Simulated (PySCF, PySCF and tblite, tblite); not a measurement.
# C₅H₁₁NSe: a path driven as rotation about a bond, and NMR exchange

Aim: the barrier and rate of rotation about a bond in C₅H₁₁NSe (`CCN(C)C(C)=[Se]`), and what it does to NMR lines.

Computed with tblite 0.8.0 (tight binding) and PySCF 2.14.0 (DFT, with response routines of our own); each step states its level. Atoms count from 0 throughout.

## (1) The molecule as given

18 atoms, charge 0, multiplicity 1; geometry from: force field or distance geometry start.

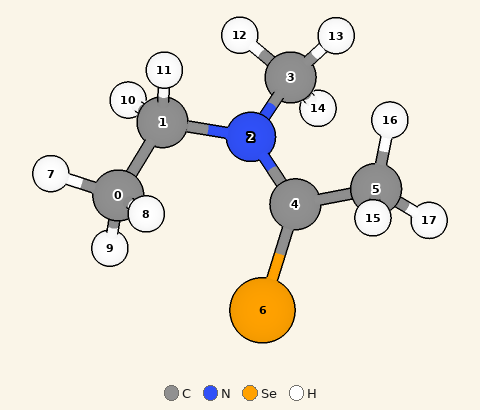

The starting geometry (carbon grey, nitrogen blue, selenium orange, hydrogen white), atoms numbered.

## (2) GFN2-xTB relaxation, start minimum

The job: settings as JSON, then the geometry in Å.

```
{"job": {"xc": "GFN2-xTB", "basis": "xTB", "kind": "relax"}, "charge": 0, "multiplicity": 1}
C     -1.607400    -1.483100     0.318700
C     -1.357100    -0.016100     0.492300
N     -0.121000     0.451800    -0.116400
C     -0.009200     1.896300    -0.288400
C      0.901800    -0.431900    -0.521200
C      2.296200    -0.193600    -0.092200
Se     0.644000    -1.826300    -1.584300
H     -2.597700    -1.677500     0.848400
H     -0.815800    -2.081200     0.737100
H     -1.867700    -1.739000    -0.743600
H     -2.232200     0.561500     0.170700
H     -1.166300     0.155600     1.619200
H     -1.009900     2.360400    -0.016900
H      0.737400     2.363000     0.376600
H      0.150300     2.182800    -1.338800
H      2.692100    -1.145300     0.382200
H      2.382400     0.621300     0.685000
H      2.971200     0.007500    -0.940000
```

Launch:

```console
OMP_NUM_THREADS=1 python ens_run.py task.json out
```

This one command runs the whole study; its stages follow in the order run.

The program printed:

```text
step      E/eV     max force
  0    -608.89771    2.808
  1    -609.16302    0.784
  2    -609.21418    0.576
  3    -609.25529    0.444
  4    -609.27766    0.341
  5    -609.29795    0.346
  6    -609.31352    0.304
  7    -609.32925    0.271
  8    -609.34257    0.277
  9    -609.35445    0.276
 10    -609.36797    0.335
 11    -609.38529    0.322
 12    -609.40363    0.276
 13    -609.41781    0.267
 14    -609.42721    0.210
 15    -609.43598    0.293
 16    -609.44528    0.278
 17    -609.45272    0.197
 18    -609.45851    0.157
 19    -609.46457    0.239
 20    -609.47240    0.303
 21    -609.48211    0.283
 22    -609.49255    0.240
 23    -609.50360    0.254
 24    -609.51777    0.277
 25    -609.53751    0.382
 26    -609.55898    0.404
 27    -609.57890    0.307
 28    -609.59823    0.334
 29    -609.61886    0.431
 30    -609.64201    0.559
 31    -609.66359    0.445
 32    -609.68703    0.319
 33    -609.70293    0.213
 34    -609.71043    0.198
 35    -609.71890    0.161
 36    -609.72250    0.130
 37    -609.72477    0.116
 38    -609.72681    0.138
 39    -609.72937    0.135
 40    -609.73174    0.142
 41    -609.73475    0.139
 42    -609.73941    0.196
 43    -609.74511    0.189
 44    -609.75015    0.140
 45    -609.75335    0.116
 46    -609.75514    0.102
 47    -609.75647    0.094
 48    -609.75769    0.096
 49    -609.75885    0.103
 50    -609.75997    0.095
 51    -609.76109    0.086
 52    -609.76218    0.095
 53    -609.76344    0.101
 54    -609.76498    0.102
 55    -609.76701    0.106
 56    -609.76909    0.113
 57    -609.77075    0.085
 58    -609.77198    0.082
 59    -609.77291    0.077
 60    -609.77353    0.057
 61    -609.77403    0.050
 62    -609.77460    0.065
 63    -609.77510    0.074
 64    -609.77584    0.061
 65    -609.77667    0.068
 66    -609.77785    0.090
 67    -609.77957    0.128
 68    -609.78208    0.156
 69    -609.78549    0.179
 70    -609.79024    0.240
 71    -609.79607    0.355
 72    -609.78922    0.596
 73    -609.80513    0.575
 74    -609.80499    0.400
 75    -609.82678    0.226
 76    -609.83932    0.417
 77    -609.85341    0.453
 78    -609.89203    0.677
 79    -609.89054    0.775
 80    -609.92761    0.338
 81    -609.94830    0.386
 82    -609.96478    0.316
 83    -609.95705    0.563
 84    -609.97824    0.290
 85    -609.98138    0.186
 86    -609.98584    0.143
 87    -609.99186    0.223
 88    -609.99708    0.310
 89    -610.00404    0.233
 90    -610.01503    0.243
 91    -610.02495    0.342
 92    -610.03524    0.241
 93    -610.04180    0.180
 94    -610.04564    0.169
 95    -610.04917    0.162
 96    -610.05360    0.166
 97    -610.06008    0.177
 98    -610.06464    0.169
 99    -610.06880    0.193
100    -610.07383    0.186
101    -610.07919    0.188
102    -610.08351    0.143
103    -610.08622    0.117
104    -610.08817    0.150
105    -610.09045    0.136
106    -610.09414    0.118
107    -610.09773    0.125
108    -610.10091    0.142
109    -610.10339    0.115
110    -610.10532    0.106
111    -610.10719    0.133
112    -610.10855    0.098
113    -610.10965    0.071
114    -610.11022    0.045
115    -610.11058    0.039
116    -610.11085    0.036
117    -610.11111    0.036
118    -610.11142    0.038
119    -610.11184    0.045
120    -610.11236    0.059
121    -610.11295    0.062
122    -610.11363    0.059
123    -610.11445    0.065
124    -610.11543    0.070
125    -610.11639    0.062
126    -610.11719    0.067
127    -610.11785    0.071
128    -610.11855    0.073
129    -610.11938    0.061
130    -610.12012    0.065
131    -610.12080    0.058
132    -610.12128    0.045
133    -610.12158    0.038
134    -610.12180    0.034
135    -610.12197    0.028
136    -610.12213    0.022
137    -610.12222    0.020
138    -610.12233    0.020
139    -610.12244    0.023
140    -610.12259    0.029
141    -610.12275    0.032
142    -610.12295    0.033
143    -610.12317    0.035
144    -610.12347    0.041
145    -610.12387    0.052
146    -610.12439    0.061
147    -610.12500    0.072
148    -610.12558    0.098
149    -610.12596    0.086
150    -610.12656    0.066
151    -610.12710    0.065
152    -610.12780    0.047
153    -610.12816    0.036
154    -610.12847    0.031
155    -610.12866    0.032
156    -610.12882    0.031
157    -610.12891    0.035
158    -610.12902    0.023
159    -610.12908    0.017
160    -610.12914    0.017
161    -610.12919    0.019
162    -610.12927    0.027
163    -610.12933    0.025
164    -610.12941    0.022
165    -610.12949    0.021
166    -610.12959    0.021
167    -610.12970    0.022
168    -610.12981    0.028
169    -610.12988    0.041
170    -610.13005    0.036
171    -610.13023    0.028
172    -610.13039    0.028
173    -610.13053    0.030
174    -610.13074    0.033
175    -610.13092    0.048
176    -610.13109    0.045
177    -610.13121    0.019
178    -610.13127    0.014
179    -610.13131    0.014
180    -610.13135    0.011
181    -610.13136    0.009
182    -610.13138    0.013
183    -610.13139    0.009
184    -610.13140    0.008
185    -610.13141    0.006
186    -610.13142    0.005
187    -610.13142    0.005
188    -610.13143    0.006
189    -610.13143    0.008
190    -610.13144    0.008
191    -610.13144    0.007
192    -610.13145    0.007
193    -610.13146    0.006
194    -610.13146    0.006
195    -610.13147    0.005
196    -610.13148    0.004
197    -610.13148    0.004
198    -610.13148    0.002
```

The energy fell by 1.234 eV, and the atoms moved 1.29 Å (root mean square).

## (3) Relaxed scan, rotation

The job: settings as JSON, then the geometry in Å.

```
{"job": {"xc": "GFN2-xTB", "basis": "xTB", "coordinate": [["t", [0, 1, 2, 3], 0.16666666666666666], ["t", [0, 1, 2, 4], 0.16666666666666666], ["t", [10, 1, 2, 3], 0.16666666666666666], ["t", [10, 1, 2, 4], 0.16666666666666666], ["t", [11, 1, 2, 3], 0.16666666666666666], ["t", [11, 1, 2, 4], 0.16666666666666666]], "kind": "drive"}, "charge": 0, "multiplicity": 1}
C     -1.848031    -1.047003     0.858608
C     -1.457415    -0.161408    -0.318926
N     -0.070969     0.252045    -0.237030
C      0.213976     1.414635     0.572999
C      0.905926    -0.449068    -0.808996
C      2.303777     0.054508    -0.660582
Se     0.621621    -1.968276    -1.742081
H     -2.890886    -1.337221     0.771228
H     -1.706200    -0.527113     1.803979
H     -1.237547    -1.946683     0.857171
H     -1.594040    -0.715649    -1.249963
H     -2.082158     0.734643    -0.353632
H     -0.710188     1.776332     1.016604
H      0.912363     1.174939     1.377335
H      0.646084     2.216712    -0.030591
H      2.976466    -0.575413    -1.235643
H      2.616290     0.029188     0.384231
H      2.392169     1.081151    -1.016366
```

The program printed:

```text
point  coordinate     E/eV
  0     18.800     -610.11545
  1     33.800     -610.08518
  2     48.800     -610.04719
  3     63.900     -610.01490
  4     79.000     -610.00188
  5     94.100     -609.99759
  6    109.100     -609.99493
  7    124.200     -609.99898
```

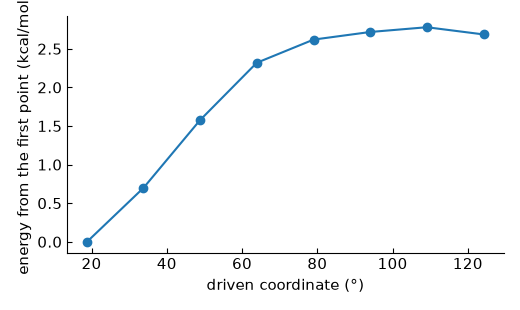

Energy along the scan.

## (4) Nudged elastic band, leg 1

Changed since step 3:

```diff
@@ -1,2 +1,2 @@
-{"job": {"xc": "GFN2-xTB", "basis": "xTB", "coordinate": [["t", [0, 1, 2, 3], 0.16666666666666666], ["t", [0, 1, 2, 4], 0.16666666666666666], ["t", [10, 1, 2, 3], 0.16666666666666666], ["t", [10, 1, 2, 4], 0.16666666666666666], ["t", [11, 1, 2, 3], 0.16666666666666666], ["t", [11, 1, 2, 4], 0.16666666666666666]], "kind": "drive"}, "charge": 0, "multiplicity": 1}
+{"job": {"xc": "GFN2-xTB", "basis": "xTB", "kind": "neb"}, "charge": 0, "multiplicity": 1}
 C     -1.848031    -1.047003     0.858608
```

The program printed:

```text
image   E - E0 / eV
  0       0.0000
  1       0.0426
  2       0.1138
  3       0.1344
  4       0.1262
  5       0.0651
  6       0.0000
```

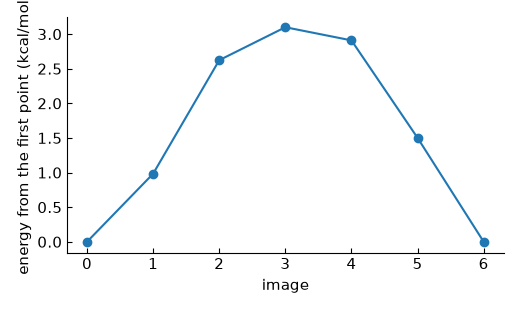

Energy along the band.

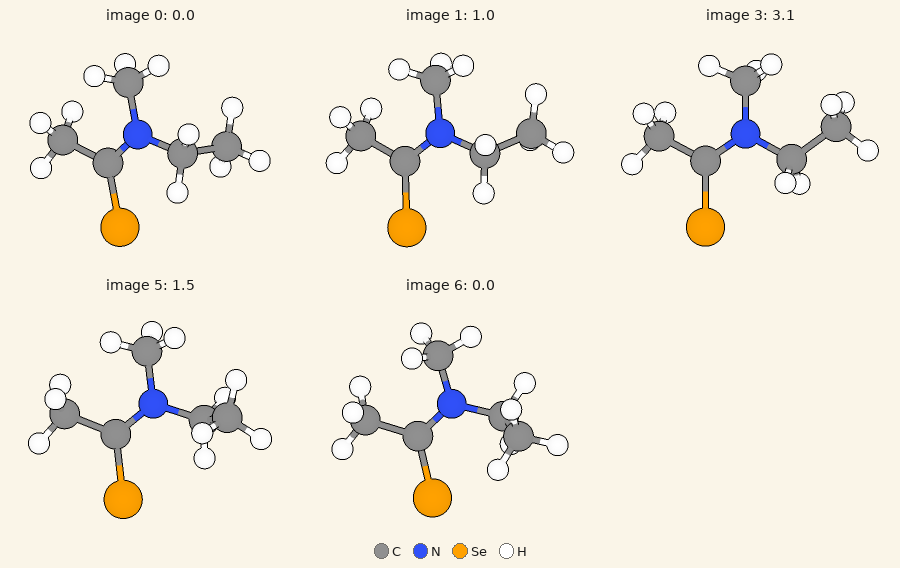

Images along the band, with energies in kcal/mol.

## (5) Saddle search, leg 1

The job: settings as JSON, then the geometry in Å.

```
{"job": {"xc": "GFN2-xTB", "basis": "xTB", "kind": "saddle"}, "charge": 0, "multiplicity": 1}
C     -2.204504    -0.411730     0.908223
C     -1.221977    -0.702157    -0.211673
N      0.052596     0.005753    -0.148240
C      0.366671     0.805249     1.012332
C      0.941126    -0.216192    -1.113671
C      2.305730     0.383464    -1.003455
Se     0.553015    -1.220320    -2.565537
H     -3.075685    -1.045190     0.759948
H     -2.541198     0.622338     0.890956
H     -1.783568    -0.640323     1.884201
H     -1.003480    -1.776809    -0.231937
H     -1.687004    -0.460663    -1.173507
H     -0.530993     1.305965     1.364532
H      0.762742     0.181824     1.819930
H      1.102494     1.567407     0.767666
H      2.925487    -0.006380    -1.806372
H      2.771927     0.138790    -0.049155
H      2.266620     1.468974    -1.104240
```

The program printed:

```text
step      E/eV     max force
  0    -609.99707   0.0274
  1    -609.99765   0.0639
  2    -609.99811   0.0200
  3    -609.99806   0.0308
  4    -609.99738   0.0576
  5    -609.99681   0.0845
  6    -609.99771   0.0137
  7    -609.99818   0.0449
  8    -609.99774   0.0133
  9    -609.99770   0.0304
 10    -609.99761   0.0391
 11    -609.99756   0.0177
 12    -609.99748   0.0466
 13    -609.99757   0.0117
 14    -609.99758   0.0184
 15    -609.99760   0.0211
 16    -609.99764   0.0051
 17    -609.99764   0.0010
lowest wavenumbers (cm-1): -53.1 65.0 106.1 185.6 208.1 251.6
```

Point group C1; 1 imaginary mode, 53i cm⁻¹, carried by H14, C5, C0, H13. Steps downhill from it reached both ends.

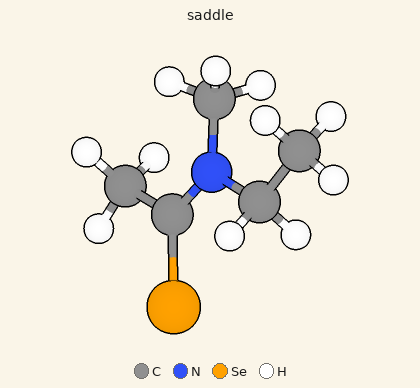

The saddle point.

## (6) Shieldings, start: PBE0/pcSseg-1

The job: settings as JSON, then the geometry in Å.

```
{"job": {"kind": "nmr", "xc": "PBE0", "basis": "pcSseg-1", "pop": false}, "charge": 0, "multiplicity": 1}
C     -1.848031    -1.047003     0.858608
C     -1.457415    -0.161408    -0.318926
N     -0.070969     0.252045    -0.237030
C      0.213976     1.414635     0.572999
C      0.905926    -0.449068    -0.808996
C      2.303777     0.054508    -0.660582
Se     0.621621    -1.968276    -1.742081
H     -2.890886    -1.337221     0.771228
H     -1.706200    -0.527113     1.803979
H     -1.237547    -1.946683     0.857171
H     -1.594040    -0.715649    -1.249963
H     -2.082158     0.734643    -0.353632
H     -0.710188     1.776332     1.016604
H      0.912363     1.174939     1.377335
H      0.646084     2.216712    -0.030591
H      2.976466    -0.575413    -1.235643
H      2.616290     0.029188     0.384231
H      2.392169     1.081151    -1.016366
```

The program printed:

```text
coarse grid: 65544 points
cycle   1  E = -2652.5099031444  dE = -2.072e-01  |g| = 7.360e-01  |ddm| = 3.807e+00
cycle   2  E = -2652.4152515748  dE =  9.465e-02  |g| = 7.741e-01  |ddm| = 1.502e+00
cycle   3  E = -2652.5330852948  dE = -1.178e-01  |g| = 4.343e-01  |ddm| = 1.317e+00
cycle   4  E = -2652.5783578615  dE = -4.527e-02  |g| = 5.785e-02  |ddm| = 4.809e-01
cycle   5  E = -2652.5789602859  dE = -6.024e-04  |g| = 1.924e-02  |ddm| = 6.149e-02
cycle   6  E = -2652.5790540612  dE = -9.378e-05  |g| = 5.115e-03  |ddm| = 2.376e-02
cycle   7  E = -2652.5790585032  dE = -4.442e-06  |g| = 2.583e-03  |ddm| = 5.994e-03
final grid: 139200 points
cycle   8  E = -2652.5790082312  dE =  3.185e-06  |g| = 4.450e-03  |ddm| = 6.229e-03
cycle   9  E = -2652.5789973476  dE =  1.088e-05  |g| = 7.935e-03  |ddm| = 1.082e-02
cycle  10  E = -2652.5790130607  dE = -1.571e-05  |g| = 6.443e-04  |ddm| = 7.260e-03
cycle  11  E = -2652.5790131409  dE = -8.016e-08  |g| = 1.305e-04  |ddm| = 6.755e-04
cycle  12  E = -2652.5790131454  dE = -4.548e-09  |g| = 1.164e-05  |ddm| = 1.476e-04
cycle  13  E = -2652.5790131455  dE = -2.910e-11  |g| = 3.542e-06  |ddm| = 9.913e-06
converged SCF energy = -2652.5790131455

GIAO shielding tensors (ppm)
atom      isotropic    diamagn.    paramagn.     s11        s22        s33       span
  0 C      175.426     247.825     -72.399    155.110    184.160    187.008     31.898
  1 C      130.252     246.228    -115.976    107.973    114.474    168.309     60.336
  2 N       90.100     334.013    -243.913    -52.858    147.461    175.697    228.555
  3 C      146.721     248.280    -101.559    124.788    134.524    180.850     56.063
  4 C      -36.693     255.023    -291.715   -207.923    -22.214    120.058    327.981
  5 C      150.134     248.761     -98.627    124.791    144.054    181.557     56.766
  6 Se     948.440    3000.467   -2052.028    286.441    971.580   1587.297   1300.856
  7 H       30.991      28.469       2.522     26.572     27.456     38.945     12.373
  8 H       30.808      30.904      -0.096     26.236     29.867     36.323     10.087
  9 H       29.617      30.377      -0.760     23.869     31.152     33.829      9.960
 10 H       25.966      30.688      -4.722     20.750     27.598     29.551      8.802
 11 H       28.811      31.645      -2.834     24.065     28.440     33.929      9.864
 12 H       28.617      31.467      -2.851     23.505     28.474     33.871     10.366
 13 H       28.506      31.834      -3.328     24.708     26.795     34.016      9.308
 14 H       28.246      30.915      -2.669     24.052     26.466     34.220     10.168
 15 H       28.138      29.110      -0.972     22.184     30.554     31.676      9.492
 16 H       29.211      30.123      -0.912     25.093     28.309     34.232      9.139
 17 H       29.117      29.782      -0.665     24.470     28.511     34.372      9.902
```

It took 26 s on 1 thread of Arm Neoverse V2, shared host; peak memory 0.83 GiB.

In short: HOMO -5.33 eV, LUMO -0.70 eV; dipole 5.25 D.

## (7) Shieldings, saddle of leg 1: PBE0/pcSseg-1

The job: settings as JSON, then the geometry in Å.

```
{"job": {"kind": "nmr", "xc": "PBE0", "basis": "pcSseg-1", "pop": false}, "charge": 0, "multiplicity": 1}
C     -2.210012    -0.381593     0.890539
C     -1.204941    -0.729715    -0.192207
N      0.066871    -0.017195    -0.133526
C      0.368632     0.762642     1.043398
C      0.948868    -0.223740    -1.107979
C      2.289944     0.435282    -1.044196
Se     0.582695    -1.288100    -2.523310
H     -3.092136    -0.998132     0.736805
H     -2.519462     0.659362     0.832604
H     -1.824868    -0.588910     1.885603
H     -0.990161    -1.805237    -0.159070
H     -1.648550    -0.527116    -1.173331
H     -0.485060     1.384757     1.305819
H      0.600184     0.108549     1.889369
H      1.218144     1.414326     0.867019
H      2.873083     0.126325    -1.907531
H      2.829097     0.146563    -0.141644
H      2.197674     1.521933    -1.068364
```

The program printed:

```text
coarse grid: 65544 points
cycle   1  E = -2652.5060219266  dE = -2.034e-01  |g| = 7.327e-01  |ddm| = 3.813e+00
cycle   2  E = -2652.4124436787  dE =  9.358e-02  |g| = 7.709e-01  |ddm| = 1.505e+00
cycle   3  E = -2652.5284467588  dE = -1.160e-01  |g| = 4.334e-01  |ddm| = 1.313e+00
cycle   4  E = -2652.5735181504  dE = -4.507e-02  |g| = 5.425e-02  |ddm| = 4.758e-01
cycle   5  E = -2652.5740325035  dE = -5.144e-04  |g| = 1.787e-02  |ddm| = 5.865e-02
cycle   6  E = -2652.5741181247  dE = -8.562e-05  |g| = 3.668e-03  |ddm| = 2.411e-02
cycle   7  E = -2652.5741207391  dE = -2.614e-06  |g| = 2.024e-03  |ddm| = 5.497e-03
final grid: 139200 points
cycle   8  E = -2652.5741086783  dE =  1.909e-06  |g| = 3.540e-03  |ddm| = 4.869e-03
cycle   9  E = -2652.5741021553  dE =  6.523e-06  |g| = 6.268e-03  |ddm| = 8.072e-03
cycle  10  E = -2652.5741116653  dE = -9.510e-06  |g| = 3.949e-04  |ddm| = 5.292e-03
cycle  11  E = -2652.5741116923  dE = -2.703e-08  |g| = 9.139e-05  |ddm| = 4.439e-04
cycle  12  E = -2652.5741116945  dE = -2.219e-09  |g| = 5.848e-06  |ddm| = 1.004e-04
cycle  13  E = -2652.5741116945  dE = -1.000e-11  |g| = 2.668e-06  |ddm| = 8.435e-06
converged SCF energy = -2652.5741116945

GIAO shielding tensors (ppm)
atom      isotropic    diamagn.    paramagn.     s11        s22        s33       span
  0 C      171.989     248.407     -76.418    162.011    172.893    181.062     19.052
  1 C      132.410     244.678    -112.269    115.691    129.590    151.948     36.257
  2 N       93.299     332.963    -239.664    -59.851    165.028    174.718    234.569
  3 C      151.190     248.475     -97.285    133.309    142.115    178.145     44.836
  4 C      -35.918     254.148    -290.066   -202.466    -24.104    118.817    321.284
  5 C      150.294     248.075     -97.781    122.959    146.928    180.995     58.037
  6 Se     820.727    3000.677   -2179.949     84.758    780.452   1596.972   1512.214
  7 H       30.190      27.631       2.560     25.238     27.960     37.374     12.135
  8 H       30.425      30.512      -0.088     26.333     28.411     36.530     10.197
  9 H       30.377      30.541      -0.164     26.067     29.062     36.001      9.933
 10 H       27.989      31.077      -3.089     21.825     29.926     32.214     10.389
 11 H       27.171      31.041      -3.870     19.884     30.455     31.174     11.290
 12 H       28.540      32.032      -3.493     23.010     29.022     33.586     10.576
 13 H       28.798      31.323      -2.525     24.732     26.014     35.649     10.917
 14 H       28.063      32.249      -4.186     22.707     29.759     31.722      9.015
 15 H       27.993      28.808      -0.815     21.886     30.846     31.246      9.361
 16 H       29.167      29.790      -0.623     24.631     28.524     34.348      9.717
 17 H       28.984      29.645      -0.660     24.499     28.186     34.269      9.770
```

Wall time 26 s (1 thread of Arm Neoverse V2, shared host); peak memory 1 GiB.

In short: HOMO -5.24 eV, LUMO -0.61 eV; dipole 5.33 D.

(Part 1 of 2 ends here.)
